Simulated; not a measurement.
System: BeMoC4, space group F-43m (No. 216), 6 atoms in the cell.

```yaml
crystal:
  lattice:
    - [0.00000, 2.96971, 2.96971]
    - [2.96971, 0.00000, 2.96971]
    - [2.96971, 2.96971, 0.00000]
  atoms:
    - { symbol: Be, position: [0.25000, 0.25000, 0.25000] }
    - { symbol: Mo, position: [0.00000, 0.00000, 0.00000] }
    - { symbol: C, position: [0.04006, 0.65331, 0.65331] }
    - { symbol: C, position: [0.65331, 0.04006, 0.65331] }
    - { symbol: C, position: [0.65331, 0.65331, 0.04006] }
    - { symbol: C, position: [0.65331, 0.65331, 0.65331] }
```

Method: DFT PBE, scalar-relativistic, plane waves, PAW, no spin polarisation, 12×12×12 k mesh, 420 eV cutoff.

What will the band structure and density of states look like? The path is Γ–X–U|K–Γ–L–W–X.

A metal: bands cross the Fermi level along this path. The last band that the electron count would fill rises to 0.53 eV above the Fermi level at L, leaving holes there, and the next band dips to 0.32 eV below it between Γ and X, holding electrons: an overlap of 0.85 eV. At L the nearest levels lie 1.33 eV below and 0.53 eV above the Fermi level. The density of states at the Fermi level isn't well fixed here: it changes fast, and within 0.3 eV it runs from 3.3 to 7.7 per eV and cell.

The structure is an invented one, so it need not be a known or stable phase.

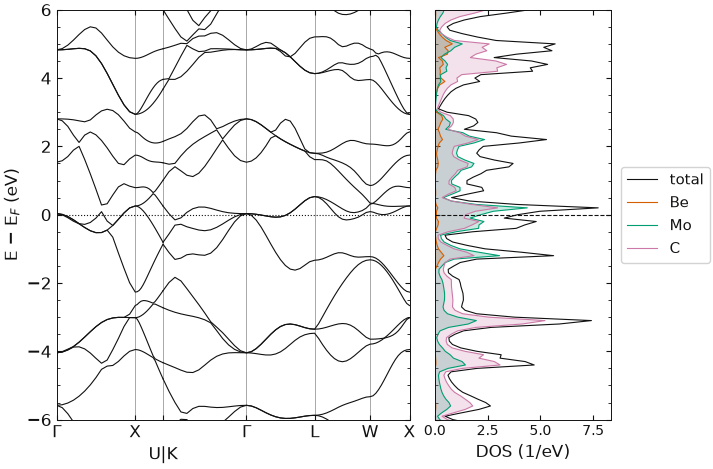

Band structure and density of states. Energies are counted from the Fermi level. The partial curves are projected on Löwdin-orthogonalised atomic shells.

Time and hardware: the PBE single point behind this (6 atoms in its input) took 41 s of wall time on one thread of Intel Xeon 6975P-C (Granite Rapids), with a peak memory of 0.48 GiB. Launch command: `dft run input.yaml --threads 1 --pin off --max-ram 2560MiB --backend cpu --events-out ev --progress --plain --runs-dir out`. The host was shared, so the time is rough. The program was a development build.
